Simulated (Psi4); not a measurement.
# wB97X/def2-SVP run of C2H5NO (Acetaldoxime)

Aim: the vertical ionisation energy of C2H5NO (Acetaldoxime) at wB97X/def2-SVP, from 2 runs. 

The results are computed with Psi4 1.11.

**1. The system as given**

C2H5NO: 9 atoms, total charge 0, spin state singlet. As SMILES, `C/C=N/O`. The shape is that of a PBE0-D4/def2-TZVP optimisation. This is one conformer, not always the lowest.

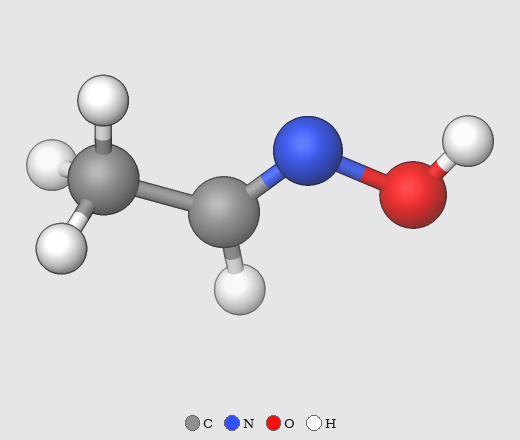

The structure, seen from a chosen angle (carbon grey, nitrogen blue, oxygen red, hydrogen white).

**2. A single-point energy at wB97X/def2-SVP**

Contents of job.in:

```
memory 1600 MB

molecule molecule1 {
  C
  C 1 1.483986
  N 2 1.265247 1 120.11571
  O 3 1.385579 2 111.78489 1 179.99702
  H 1 1.094056 2 110.65456 3 -120.77909
  H 1 1.089724 5 109.01471 2 -121.62904
  H 1 1.094045 6 109.01679 5 116.46262
  H 2 1.092368 3 120.06118 4 -0.00047
  H 4 0.960862 3 102.94959 2 179.9984
  symmetry c1
}

set reference rks
set puream true
set e_convergence 1e-09
set d_convergence 1e-08
set scf_type pk
set dft_radial_points 99
set dft_spherical_points 590

E, wfn = energy('wb97x/def2-SVP', return_wfn=True)
oeprop(wfn, 'MULLIKEN_CHARGES', 'QUADRUPOLE', 'LOWDIN_CHARGES')
```

Started as:

```sh
$ psi4 -n 1 job.in job.out
```

job.out:

```text
[...]
  Running in c1 symmetry.
[...]
  Nuclear repulsion =  118.021252940373714
[...]
  Multiplicity = 1
[...]
  Nalpha       = 16
  Nbeta        = 16
[...]
    Number of basis functions: 81
[...]
   @RKS iter   1:  -208.79264058645754   -5.64285e-01   6.15401e-03 ADIIS/DIIS
[...]
   @RKS iter  12:  -208.92054497978154   -1.39266e-12   2.54862e-09 DIIS
[...]
    Orbital Energies [Eh]
    ---------------------
    Doubly Occupied:
       1A    -19.232429     2A    -14.445802     3A    -10.300807
       4A    -10.273995     5A     -1.199032     6A     -0.984621
       7A     -0.845841     8A     -0.678241     9A     -0.649505
      10A     -0.567352    11A     -0.548275    12A     -0.511459
      13A     -0.500540    14A     -0.489070    15A     -0.377864
      16A     -0.352002
[...]
  @RKS Final Energy:  -208.92054497978154
   => Energetics <=
    Nuclear Repulsion Energy =            118.0212529403737136
    One-Electron Energy =                -516.9473679604765266
    Two-Electron Energy =                 209.6265344689909682
    DFT Exchange-Correlation Energy =     -19.6209644286696694
    Empirical Dispersion Energy =           0.0000000000000000
    VV10 Nonlocal Energy =                  0.0000000000000000
    Total Energy =                       -208.9205449797815390
[...]
 Multipole Moments:
 ------------------------------------------------------------------------------------
     Multipole            Electronic (a.u.)      Nuclear  (a.u.)        Total (a.u.)
 ------------------------------------------------------------------------------------
 L = 1.  Multiply by 2.5417464519 to convert [e a0] to [Debye]
 Dipole X            :         -0.0000174            0.0000258            0.0000084
 Dipole Y            :         -1.5567714            1.6533955            0.0966241
 Dipole Z            :          3.9549598           -4.1525853           -0.1976255
 Magnitude           :                                                    0.2199819
 L = 2.  Multiply by 1.3450342976 to convert [e a0^2] to [Debye ang]
 Quadrupole XX       :        -23.9365325            5.5230969          -18.4134356
 Quadrupole XY       :          0.0006199           -0.0006255           -0.0000057
[...]
  Mulliken Charges: (a.u.)
   Center  Symbol    Alpha    Beta     Spin     Total
       1     C     2.99565  2.99565  0.00000  0.00870
       2     C     3.04480  3.04480  0.00000 -0.08961
       3     N     3.52020  3.52020  0.00000 -0.04039
       4     O     4.11437  4.11437  0.00000 -0.22874
       5     H     0.47693  0.47693  0.00000  0.04614
       6     H     0.47764  0.47764  0.00000  0.04472
       7     H     0.47694  0.47694  0.00000  0.04613
       8     H     0.48431  0.48431  0.00000  0.03137
       9     H     0.40916  0.40916  0.00000  0.18168
   Total alpha = 16.00000, Total beta = 16.00000, Total charge =  0.00000
[...]
```

Wall time 11 s (1 thread of AMD EPYC 9R45 (Zen 5), shared host); peak memory 0.85 GiB.

**3. The doublet cation: energy and gradient at U-wB97X/def2-SVP**

Contents of c2h5no.xyz:

```xyz
9
C2H5NO
C     -0.999280     0.587920     0.688160
C     -0.158930    -0.219510    -0.230580
N      1.101880    -0.122630    -0.187900
O      1.712900    -0.949740    -1.116540
H     -1.619700    -0.060530     1.313900
H     -0.373670     1.207730     1.329990
H     -1.679180     1.232480     0.123170
H     -0.631750    -0.898110    -0.944170
H      2.647720    -0.777630    -0.976020
```

Contents of c2h5no.py:

```python
import psi4

psi4.set_memory('1600 MB')
psi4.set_num_threads(1)
psi4.set_output_file('output.dat', False)

with open('c2h5no.xyz') as f:
    atoms = ''.join(f.readlines()[2:])
mol = psi4.geometry('1 2\n' + atoms + 'symmetry c1\nno_reorient\nno_com')

options = {'basis': 'def2-SVP', 'reference': 'uks', 'puream': True, 'e_convergence': 1e-09, 'd_convergence': 1e-08, 'scf_type': 'pk', 'dft_radial_points': 99, 'dft_spherical_points': 590, 'maxiter': 100}
psi4.set_options(options)

E = psi4.gradient("wb97x")
print('gradient / Eh bohr^-1')
print(E.np.round(6))
```

Started as:

```sh
$ python c2h5no.py
```

output.dat, cut to the lines that bear on the results:

```text
[...]
  Running in c1 symmetry.
[...]
  Nuclear repulsion =  118.021263467320495
[...]
  Multiplicity = 2
[...]
  Nalpha       = 16
  Nbeta        = 15
[...]
    Number of basis functions: 81
[...]
   @UKS iter   1:  -208.47769870092350   -2.49343e-01   4.75933e-03 DIIS/ADIIS
[...]
   @UKS iter  20:  -208.56046512042008   -1.25056e-12   3.85149e-09 DIIS
[...]
   @S^2 Observed:                7.554923602E-01
[...]
  @UKS Final Energy:  -208.56046512042008
   => Energetics <=
    Nuclear Repulsion Energy =            118.0212634673204946
    One-Electron Energy =                -507.9148873316676145
    Two-Electron Energy =                 200.7590843995933483
    DFT Exchange-Correlation Energy =     -19.4259256556663473
    Empirical Dispersion Energy =           0.0000000000000000
    VV10 Nonlocal Energy =                  0.0000000000000000
    Total Energy =                       -208.5604651204200763
[...]
 Multipole Moments:
 ------------------------------------------------------------------------------------
     Multipole            Electronic (a.u.)      Nuclear  (a.u.)        Total (a.u.)
 ------------------------------------------------------------------------------------
 L = 1.  Multiply by 2.5417464519 to convert [e a0] to [Debye]
 Dipole X            :        -23.4864875           24.2083743            0.7218868
 Dipole Y            :          9.9822654          -10.4727299           -0.4904645
 Dipole Z            :         12.0081516          -12.5766376           -0.5684859
 Magnitude           :                                                    1.0415624
[...]
  -Total Gradient:
     Atom            X                  Y                   Z
    ------   -----------------  -----------------  -----------------
       1       -0.025450892858     0.004195495132     0.005828250505
       2        0.097221023947     0.000408255366    -0.004390112316
       3       -0.118394556134     0.024092467120     0.032045221965
       4        0.057759448321    -0.035588605257    -0.041523303802
       5        0.006377250710     0.007407108114    -0.000536931032
       6       -0.003265459241    -0.003406839023    -0.003539043931
       7        0.006758458016    -0.000818015418     0.007037893618
       8        0.003039446620     0.005633633423     0.005972135824
       9       -0.024017877843    -0.001930189797    -0.000902744301
[...]
```

The script printed:

```text
gradient / Eh bohr^-1
[[-0.025451  0.004195  0.005828]
 [ 0.097221  0.000408 -0.00439 ]
 [-0.118395  0.024092  0.032045]
 [ 0.057759 -0.035589 -0.041523]
 [ 0.006377  0.007407 -0.000537]
 [-0.003265 -0.003407 -0.003539]
 [ 0.006758 -0.000818  0.007038]
 [ 0.003039  0.005634  0.005972]
 [-0.024018 -0.00193  -0.000903]]
```

It took 29 s on 1 thread of AMD EPYC 9R45 (Zen 5), shared host; peak memory 0.83 GiB.

**4. Summary of results**

Level: wB97X/def2-SVP.

```
                                          quantity          value
                      singlet C2H5NO: total energy  -208.92054 Eh
                     singlet C2H5NO: dipole moment         0.56 D
                       singlet C2H5NO: HOMO energy       -9.58 eV
                       singlet C2H5NO: LUMO energy        2.76 eV
                     singlet C2H5NO: HOMO–LUMO gap       12.34 eV
                      doublet cation: total energy  -208.56047 Eh
doublet cation: HOMO energy (highest over α and β)      -17.96 eV
 doublet cation: LUMO energy (lowest over α and β)      -10.00 eV
                              doublet cation: ⟨S²⟩          0.755
          doublet cation: largest force on an atom     6.428 eV/Å
vertical ionisation energy (to the doublet cation)       9.798 eV
```

In words: The vertical ionisation energy comes to 9.80 eV (226 kcal/mol). The negative HOMO energy of the first species, 9.58 eV, lies 0.22 eV below that difference.
